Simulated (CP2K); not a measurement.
**revPBE-D3(BJ)/TZV2P-MOLOPT-PBE-GTH (core potential) run of C3H8Si (SMILES CC(C)[SiH])**

What is the energy change on altering one bond length of C3H8Si at revPBE-D3(BJ)/TZV2P-MOLOPT-PBE-GTH (core potential)? 

Program for the calculation: CP2K 2026.2.

### 1 The system as given

The species is C3H8Si (12 atoms), meant as a singlet with charge 0. As SMILES, `CC(C)[SiH]`. Geometry: relaxed at PBE0-D4/def2-TZVP. This is one conformer, not always the lowest.

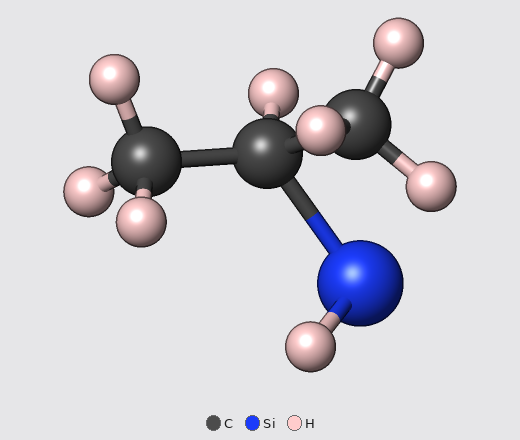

Viewed from a chosen angle; carbon dark grey, silicon blue, hydrogen pink.

### 2 A single-point energy at revPBE-D3(BJ)/TZV2P-MOLOPT-PBE-GTH (core potential)

File job.inp:

```
&FORCE_EVAL
  METHOD QS
  &DFT
    BASIS_SET_FILE_NAME BASIS_MOLOPT_UZH
    POTENTIAL_FILE_NAME POTENTIAL_UZH
    CHARGE 0
    MULTIPLICITY 1
    &QS
      METHOD GPW
      EPS_DEFAULT 1.0E-10
    &END QS
    &MGRID
      CUTOFF 400
      REL_CUTOFF 50
      NGRIDS 4
    &END MGRID
    &POISSON
      PERIODIC NONE
      POISSON_SOLVER MULTIPOLE
    &END POISSON
    &SCF
      SCF_GUESS ATOMIC
      EPS_SCF 1.0E-06
      MAX_SCF 80
      ADDED_MOS 5
      &DIAGONALIZATION
        ALGORITHM STANDARD
      &END DIAGONALIZATION
      &MIXING
        METHOD PULAY_MIXING
        ALPHA 0.3
        NBUFFER 8
      &END MIXING
    &END SCF
    &XC
      &XC_FUNCTIONAL
        &PBE
          PARAMETRIZATION REVPBE
        &END PBE
      &END XC_FUNCTIONAL
      &VDW_POTENTIAL
        POTENTIAL_TYPE PAIR_POTENTIAL
        &PAIR_POTENTIAL
          TYPE DFTD3(BJ)
          PARAMETER_FILE_NAME dftd3.dat
          REFERENCE_FUNCTIONAL revPBE
          R_CUTOFF 15
        &END PAIR_POTENTIAL
      &END VDW_POTENTIAL
    &END XC
    &PRINT
      &MOMENTS
        PERIODIC F
        REFERENCE COM
        MAX_MOMENT 1
      &END MOMENTS
      &MO ON
        ENERGIES T
        OCCUPATION_NUMBERS T
        NDIGITS 6
        &EACH
          QS_SCF 0
        &END EACH
        ADD_LAST NUMERIC
      &END MO
      &HIRSHFELD OFF
      &END HIRSHFELD
    &END PRINT
  &END DFT
  &SUBSYS
    &CELL
      ABC [angstrom] 10.7 10 10.7
      PERIODIC NONE
    &END CELL
    &COORD
      C     -0.253100     0.907000    -1.062800
      C      0.097600    -0.436300    -0.460200
      C      0.789900    -0.357500     0.904100
      Si    -1.169000    -1.505700     0.467600
      H     -0.840100     0.787500    -1.976500
      H     -0.850600     1.498900    -0.364400
      H      0.640200     1.486400    -1.322400
      H      0.694200    -1.034400    -1.150400
      H      0.750400     0.645900     1.325000
      H      0.284700    -1.010900     1.698600
      H      1.807500    -0.747500     0.908500
      H     -1.874800    -0.288600     1.067000
    &END COORD
    &TOPOLOGY
      &CENTER_COORDINATES
      &END CENTER_COORDINATES
    &END TOPOLOGY
    &KIND C
      BASIS_SET TZV2P-MOLOPT-PBE-GTH-q4
      POTENTIAL GTH-PBE-q4
    &END KIND
    &KIND Si
      BASIS_SET TZV2P-MOLOPT-PBE-GTH-q4
      POTENTIAL GTH-PBE-q4
    &END KIND
    &KIND H
      BASIS_SET TZV2P-MOLOPT-PBE-GTH-q1
      POTENTIAL GTH-PBE-q1
    &END KIND
  &END SUBSYS
&END FORCE_EVAL

&GLOBAL
  PROJECT_NAME job
  RUN_TYPE ENERGY
  PRINT_LEVEL MEDIUM
&END GLOBAL
```

Started as:

```sh
$ OMP_NUM_THREADS=1 cp2k.psmp job.inp > job.out
```

Standard output:

```text
CP2K| version string:                                       CP2K version 2026.2
[...]
 GLOBAL| Method name                                                        CP2K
[...]
 GLOBAL| Run type                                                         ENERGY
[...]
 DFT| Spin restricted Kohn-Sham (RKS) calculation                            RKS
 DFT| Multiplicity                                                             1
[...]
 DFT| Charge                                                                   0
[...]
 FUNCTIONAL| PBE:
[...]
 QS| Method:                                                                 GPW
[...]
 QS| Density cutoff [a.u.]:                                                200.0
[...]
 QS| Relative density cutoff [a.u.]:                                        25.0
[...]
                             - Atoms:                                         12
[...]
                             - Spherical basis functions:                    228
[...]
 Number of electrons:                                                         24
[...]
     1 NoMix/Diag. 0.30E+00    4.2     0.81780560       -25.2358257607 -2.52E+01
[...]
    21 Pulay/Diag. 0.30E+00    5.3     0.00000060       -25.7456413192 -8.14E-08
  *** SCF run converged in    21 steps ***
[...]
  Overlap energy of the core charge distribution:               0.00000193199048
  Self energy of the core charge distribution:                -61.50397241582034
  Core Hamiltonian energy:                                     18.75868468847591
  Hartree energy:                                              26.35668997877699
  Exchange-correlation energy:                                 -9.33176453247574
  Dispersion energy:                                           -0.02528097019669
  Total energy:                                               -25.74564131924939
[...]
                     Mulliken Population Analysis
 #  Atom  Element  Kind  Atomic population                           Net charge
       1     C        1          3.911542                              0.088458
       2     C        1          3.746208                              0.253792
       3     C        1          3.880324                              0.119676
       4     Si       2          3.830261                              0.169739
       5     H        3          1.042416                             -0.042416
       6     H        3          1.075323                             -0.075323
       7     H        3          1.059301                             -0.059301
       8     H        3          1.127367                             -0.127367
       9     H        3          1.034990                             -0.034990
      10     H        3          1.141072                             -0.141072
      11     H        3          1.013979                             -0.013979
      12     H        3          1.137217                             -0.137217
[...]
  Dipole moment [Debye]
    X=  0.1560634E+01 Y=  0.1280079E+01 Z= -0.2802102E+00  Total=      2.0378172
 ENERGY| Total FORCE_EVAL ( QS ) energy [hartree]            -25.745641319249387
[...]
```

Wall time 2 min (1 thread of Intel Xeon at 2.70GHz, shared host); peak memory 1.6 GiB.

### 3 The distorted shape, same level

File run.inp:

```
&GLOBAL
 PROJECT_NAME run
 RUN_TYPE ENERGY
 PRINT_LEVEL MEDIUM
&END GLOBAL

&FORCE_EVAL
 METHOD QS
 &DFT
  BASIS_SET_FILE_NAME BASIS_MOLOPT_UZH
  POTENTIAL_FILE_NAME POTENTIAL_UZH
  &QS
   METHOD GPW
   EPS_DEFAULT 1.0E-10
  &END QS
  &MGRID
   CUTOFF 400
   REL_CUTOFF 50
   NGRIDS 4
  &END MGRID
  &POISSON
   PERIODIC NONE
   POISSON_SOLVER MULTIPOLE
  &END POISSON
  &SCF
   SCF_GUESS ATOMIC
   EPS_SCF 1.0E-06
   MAX_SCF 30
   &OT
    MINIMIZER DIIS
    PRECONDITIONER FULL_ALL
   &END OT
   &OUTER_SCF
    EPS_SCF 1.0E-06
    MAX_SCF 10
   &END OUTER_SCF
  &END SCF
  &XC
   &XC_FUNCTIONAL
    &PBE
     PARAMETRIZATION REVPBE
    &END PBE
   &END XC_FUNCTIONAL
   &VDW_POTENTIAL
    POTENTIAL_TYPE PAIR_POTENTIAL
    &PAIR_POTENTIAL
     TYPE DFTD3(BJ)
     PARAMETER_FILE_NAME dftd3.dat
     REFERENCE_FUNCTIONAL revPBE
     R_CUTOFF 15
    &END PAIR_POTENTIAL
   &END VDW_POTENTIAL
  &END XC
  &PRINT
   &MOMENTS
    PERIODIC F
    REFERENCE COM
    MAX_MOMENT 1
   &END MOMENTS
   &MO_CUBES
    NLUMO 1
    NHOMO -1
    WRITE_CUBE F
   &END MO_CUBES
   &HIRSHFELD OFF
   &END HIRSHFELD
  &END PRINT
 &END DFT
 &SUBSYS
  &CELL
   ABC 10.9 10 10.7
   PERIODIC NONE
  &END CELL
  &COORD
   C      5.336422     5.910400     4.426150
   C      5.687122     4.567100     5.028750
   C      6.379422     4.645900     6.393050
   Si     4.420522     3.497700     5.956550
   H      4.749422     5.790900     3.512450
   H      4.738922     6.502300     5.124550
   H      6.229722     6.489800     4.166550
   H      6.283722     3.969000     4.338550
   H      6.339922     5.649300     6.813950
   H      5.874222     3.992500     7.187550
   H      7.397022     4.255900     6.397450
   H      3.502978     5.079935     6.735773
  &END COORD
  &KIND C
   BASIS_SET TZV2P-MOLOPT-PBE-GTH-q4
   POTENTIAL GTH-PBE-q4
  &END KIND
  &KIND Si
   BASIS_SET TZV2P-MOLOPT-PBE-GTH-q4
   POTENTIAL GTH-PBE-q4
  &END KIND
  &KIND H
   BASIS_SET TZV2P-MOLOPT-PBE-GTH-q1
   POTENTIAL GTH-PBE-q1
  &END KIND
 &END SUBSYS
&END FORCE_EVAL
```

Started as:

```sh
$ OMP_NUM_THREADS=1 cp2k.psmp -i run.inp -o run.out
```

Standard output:

```text
CP2K| version string:                                       CP2K version 2026.2
[...]
 GLOBAL| Method name                                                        CP2K
[...]
 GLOBAL| Run type                                                         ENERGY
[...]
 DFT| Spin restricted Kohn-Sham (RKS) calculation                            RKS
 DFT| Multiplicity                                                             1
[...]
 DFT| Charge                                                                   0
[...]
 FUNCTIONAL| PBE:
[...]
 QS| Method:                                                                 GPW
[...]
 QS| Density cutoff [a.u.]:                                                200.0
[...]
 QS| Relative density cutoff [a.u.]:                                        25.0
[...]
                             - Atoms:                                         12
[...]
                             - Spherical basis functions:                    228
[...]
 Number of electrons:                                                         24
[...]
     1 OT DIIS     0.15E+00    3.2     0.11865673       -22.7233599372 -2.27E+01
[...]
     5 OT DIIS     0.15E+00    3.3     0.00000087       -25.7193916876 -1.42E-09
  *** SCF run converged in     5 steps ***
[...]
  Overlap energy of the core charge distribution:               0.00000192883562
  Self energy of the core charge distribution:                -61.50397241582034
  Core Hamiltonian energy:                                     18.60567370764239
  Hartree energy:                                              26.46810691578801
  Exchange-correlation energy:                                 -9.26274518671428
  Dispersion energy:                                           -0.02645663734875
  Total energy:                                               -25.71939168761734
[...]
                     Mulliken Population Analysis
 #  Atom  Element  Kind  Atomic population                           Net charge
       1     C        1          3.907851                              0.092149
       2     C        1          3.765950                              0.234050
       3     C        1          3.882187                              0.117813
       4     Si       2          3.768088                              0.231912
       5     H        3          1.042734                             -0.042734
       6     H        3          1.059005                             -0.059005
       7     H        3          1.061976                             -0.061976
       8     H        3          1.124488                             -0.124488
       9     H        3          1.024928                             -0.024928
      10     H        3          1.137909                             -0.137909
      11     H        3          1.015416                             -0.015416
      12     H        3          1.209468                             -0.209468
[...]
  Dipole moment [Debye]
    X=  0.2218850E+01 Y=  0.4157740E+00 Z= -0.7573585E+00  Total=      2.3811248
[...]
 WARNING : did not converge in ot_eigensolver
 number of iterations          299  exceeded maximum
 current gradient / target gradient   3.4680483829569501E-005  /    1.0000000000000001E-005
[...]
 HOMO - LUMO gap [eV] :    2.927482
 ENERGY| Total FORCE_EVAL ( QS ) energy [hartree]            -25.719391687617343
[...]
```

Run time: 2.1 min. Hardware: 1 thread of Intel Xeon at 2.70GHz, shared host; peak memory 0.99 GiB.

### 4 Summary of results

Level: revPBE-D3(BJ)/TZV2P-MOLOPT-PBE-GTH (core potential).

| quantity | value |
| --- | --- |
| first shape: total energy | -25.74564 Eh |
| first shape: dipole moment | 2.04 D |
| first shape: HOMO energy | -5.04 eV |
| first shape: LUMO energy | -2.12 eV |
| first shape: HOMO–LUMO gap | 2.93 eV |
| first shape: dispersion energy | -66.38 kJ/mol |
| distorted shape: total energy | -25.71939 Eh |
| distorted shape: dipole moment | 2.38 D |
| distorted shape: HOMO energy | -5.20 eV |
| distorted shape: LUMO energy | -2.27 eV |
| distorted shape: HOMO–LUMO gap | 2.93 eV |
| distorted shape: dispersion energy | -69.46 kJ/mol |
| energy change with the Si4–H12 bond stretched from 1.529 to 1.988 Å | 0.714 eV |

In words: With the Si4–H12 bond stretched from 1.529 to 1.988 Å the energy rises by 0.71 eV (68.9 kJ/mol). The first shape isn't relaxed at this level, so the change isn't measured from a minimum.
